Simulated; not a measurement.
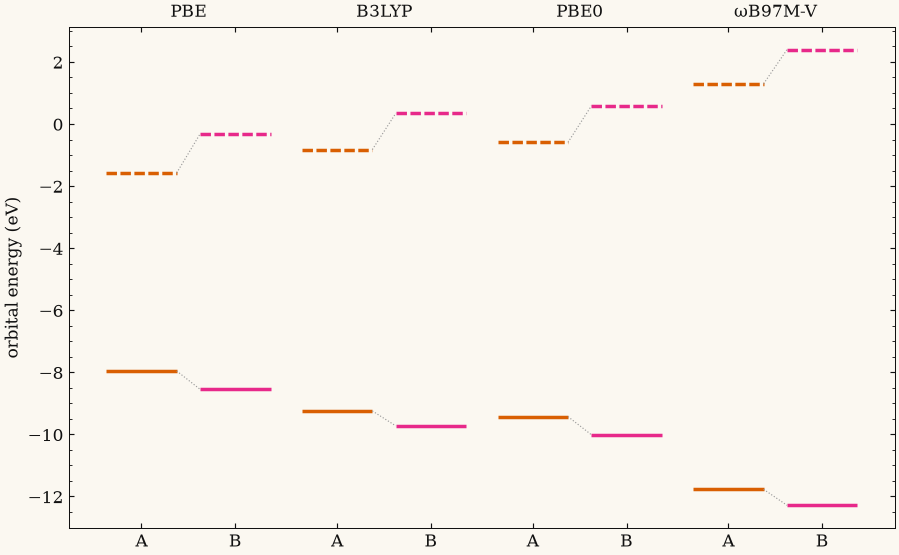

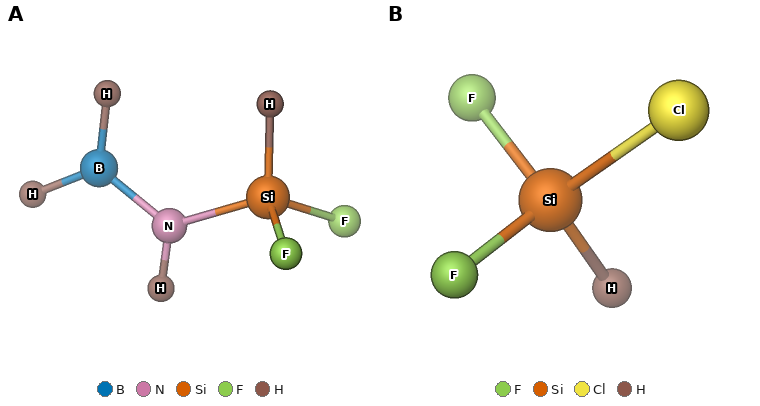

One change: A, BSiNH₄F₂ (SMILES BN[SiH](F)F), becomes B, SiHClF₂ (SMILES F[SiH](F)Cl). BNH₃ (bound through N) on Si is replaced by Cl. HOMO (solid) and LUMO (dashed) computed in def2-TZVPP at PBE0-D4/def2-TZVP geometries, both minima by their frequencies, gas phase. Empty levels above zero depend strongly on the basis.

What does the change do to HOMO and LUMO?

Answer. PBE: the HOMO falls by 0.59 eV, the LUMO rises by 1.26 eV, and the separation goes from 6.38 to 8.23 eV. B3LYP: the HOMO falls by 0.48 eV, the LUMO rises by 1.17 eV, and the separation goes from 8.42 to 10.07 eV. PBE0: the HOMO falls by 0.58 eV, the LUMO rises by 1.18 eV, and the separation goes from 8.83 to 10.60 eV. ωB97M-V: the HOMO falls by 0.52 eV, the LUMO rises by 1.10 eV, and the separation goes from 13.07 to 14.68 eV.

Do the functionals agree on the effect?

Answer. They agree on the direction for both levels; the HOMO shift lies between −0.59 and −0.48 eV and the LUMO shift between 1.10 and 1.26 eV, while the separations themselves differ by up to 6.7 eV between functionals.

Note: one conformer of each flexible molecule.
